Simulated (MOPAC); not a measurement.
**PM6-D3 run of GeICl2F (SMILES [F][Ge]([Cl])([Cl])[I])**

What is the vertical ionisation energy of GeICl2F at PM6-D3? 

The calculation is run with MOPAC 23.2.5.

1 further run of the same task is left out (set aside as unsound or not needed).

## (1) Starting point

The species is GeICl2F (5 atoms), meant as a singlet with charge 0. SMILES: `[F][Ge]([Cl])([Cl])[I]`. Geometry: optimised at PM6-D3.

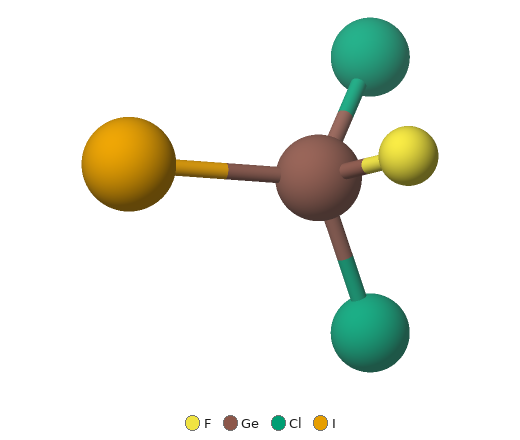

The structure, seen from a chosen angle (fluorine yellow, germanium brown, chlorine teal, iodine amber).

## (2) Vibrational wavenumbers at PM6-D3

The input, mol.mop:

```
FORCE THERMO(200,600,200) PM6-D3 AUX(PRECISION=6) THREADS=1
Cl2FGeI charge 0

F -0.384093 1 -0.138995 1 1.655816 1
Ge 0.008838 1 -0.031830 1 -0.014217 1
Cl 1.698309 1 -1.292582 1 -0.085517 1
Cl -1.663067 1 -1.001999 1 -0.858150 1
I 0.364004 1 2.319988 1 -0.675739 1
```

The run is started by

```sh
$ mopac mol.mop
```

mol.out:

```text
MOPAC v23.2.5
PM6-D3 CALCULATION RESULTS
[...]
           Empirical Formula: F Ge Cl2 I  =     5 atoms
      MOLECULAR POINT GROUP   :   Cs
[...]
 DIPOLE           X         Y         Z       TOTAL
 POINT-CHG.     2.094    -0.766    -1.157     2.512
 HYBRID        -0.067    -0.031    -0.047     0.087
 SUM            2.028    -0.797    -1.203     2.489
          GRADIENT NORM =   0.02539
[...]
          ZERO POINT ENERGY       3.399 KCAL/MOL
[...]
 FREQUENCY            95.37         Ge2 -- I 5         +28.8% (117.5%)      0.0%
[...]
 FREQUENCY           104.00         Ge2 -- Cl3         +31.4% ( 93.8%)      0.0%
[...]
 FREQUENCY           245.13         Ge2 -- I 5         +38.9% (103.5%)     99.8%
[...]
 FREQUENCY           395.57         Ge2 -- Cl4         +42.0% ( 73.0%)     83.0%
[...]
 FREQUENCY           412.48         Ge2 -- Cl4         +40.0% ( 76.5%)     91.1%
[...]
 FREQUENCY           658.52         F 1 -- Ge2         +89.0% ( 99.9%)    100.0%
[...]
   TEMP. (K)   PARTITION FUNCTION   H.O.F.    ENTHALPY  HEAT CAPACITY ENTROPY
                                   KCAL/MOL   CAL/MOLE    CAL/K/MOL  CAL/K/MOL
 298.00  VIB.     0.9787D+02                  2889.6923    15.1856    18.8056
         ROT.     0.1052D+07                   888.2803     2.9808    30.5363
         INT.     0.1030D+09                  3777.9726    18.1664    49.3418
         TRA.     0.4760D+28                  1480.4672     4.9680    42.8833
         TOT.                     -138.606    5258.4398    23.1344    92.2251
 200.00  VIB.     0.1751D+02                  1488.0457    13.1718    13.1287
         ROT.     0.5785D+06                   596.1613     2.9808    29.3476
[...]
           FORCE CONSTANT IN CARTESIAN COORDINATES (Millidynes/A)
    ATOM   CHEMICAL       X               Y               Z
   NUMBER   SYMBOL  FORCE CONSTANT  FORCE CONSTANT  FORCE CONSTANT
      1       F        3.968952        0.228455        0.220509
      2      Ge        4.082552        2.860102        2.776868
      3      Cl        0.231390        2.384440        0.149588
      4      Cl        0.231591        0.474312        2.059516
      5       I        0.300220        0.580245        1.175401
[...]
 * JOB ENDED NORMALLY *
[...]
```

Run time: 0.2 s. Hardware: 1 thread of Intel Xeon Platinum 8488C (Sapphire Rapids), shared host.

## (3) The doublet cation: a single-point energy at PM6-D3

The input, run.mop:

```
UHF DOUBLET 1SCF DISP CHARGE=1 PM6-D3 THREADS=1 AUX(PRECISION=6)


F     -0.384093 1    -0.138995 1     1.655816 1
Ge     0.008838 1    -0.031830 1    -0.014217 1
Cl     1.698309 1    -1.292582 1    -0.085517 1
Cl    -1.663067 1    -1.001999 1    -0.858150 1
I      0.364004 1     2.319988 1    -0.675739 1
```

The run is started by

```sh
$ mopac run.mop
```

run.out:

```text
MOPAC v23.2.5
PM6-D3 CALCULATION RESULTS
[...]
           Empirical Formula: F Ge Cl2 I  =     5 atoms
      MOLECULAR POINT GROUP   :   Cs
[...]
     SCF FIELD WAS ACHIEVED
[...]
                              SUM =         96.87676 KCAL/MOL = FINAL HEAT OF FORMATION
          TOTAL ENERGY            =      -1302.81383 EV
          ELECTRONIC ENERGY       =      -3076.41987 EV
          CORE-CORE REPULSION     =       1773.60605 EV
          COSMO AREA              =        150.50 SQUARE ANGSTROMS
          COSMO VOLUME            =        147.38 CUBIC ANGSTROMS
          IONIZATION POTENTIAL    =         15.949214 EV
          ALPHA SOMO LUMO (EV)    =        -15.949 -7.997
          BETA  SOMO LUMO (EV)    =        -15.968 -9.542
          NO. OF ALPHA ELECTRONS  =         16
          NO. OF BETA  ELECTRONS  =         15
          MOLECULAR WEIGHT        =        289.3989         POINT GROUP:  Cs
[...]
                             CARTESIAN COORDINATES
   1    F       -0.384093000    -0.138995000     1.655816000
   2   Ge        0.008838000    -0.031830000    -0.014217000
   3   Cl        1.698309000    -1.292582000    -0.085517000
   4   Cl       -1.663067000    -1.001999000    -0.858150000
   5    I        0.364004000     2.319988000    -0.675739000
           Empirical Formula: F Ge Cl2 I  =     5 atoms
      MOLECULAR POINT GROUP   :   Cs
[...]
              NET ATOMIC CHARGES AND DIPOLE CONTRIBUTIONS
  ATOM NO.   TYPE          CHARGE      No. of ELECS.   s-Pop       p-Pop       d-Pop
    1          F          -0.366565        7.3666     1.96483     5.40174
    2         Ge           1.083132        2.9169     1.10549     1.81137
    3         Cl          -0.119270        7.1193     1.99786     5.11741     0.00400
    4         Cl          -0.119259        7.1193     1.99786     5.11740     0.00400
    5          I           0.521962        6.4780     1.94953     4.52455     0.00396
 DIPOLE           X         Y         Z       TOTAL
 POINT-CHG.     0.938     3.756    -2.669     4.702
 HYBRID         0.042     0.359    -0.046     0.365
 SUM            0.979     4.115    -2.716     5.027
[...]
                    (S**2)  =    0.766748
[...]
 * JOB ENDED NORMALLY *
[...]
```

Run time: 0.04 s. Hardware: 1 thread of Intel Xeon Platinum 8488C (Sapphire Rapids), shared host.

## (4) Outcome

At PM6-D3:

```
                                          quantity            value
                  run 2, PM6-D3: heat of formation  -138.6 kcal/mol
         run 2, PM6-D3: lowest harmonic wavenumber          95 cm⁻¹
        run 2, PM6-D3: highest harmonic wavenumber         659 cm⁻¹
                  run 2, PM6-D3: zero-point energy      14.2 kJ/mol
                      doublet cation: total energy     -47.87753 Eh
        doublet cation: HOMO energy (over α and β)        -15.95 eV
        doublet cation: LUMO energy (over α and β)         -9.54 eV
                 doublet cation: dispersion energy     -8.09 kJ/mol
                 doublet cation: heat of formation    96.9 kcal/mol
                              doublet cation: ⟨S²⟩            0.767
vertical ionisation energy (to the doublet cation)        10.211 eV
```

The vertical ionisation energy comes to 10.21 eV (235 kcal/mol). All 9 modes (run 2, PM6-D3) are real, so the shape is a minimum at this level.
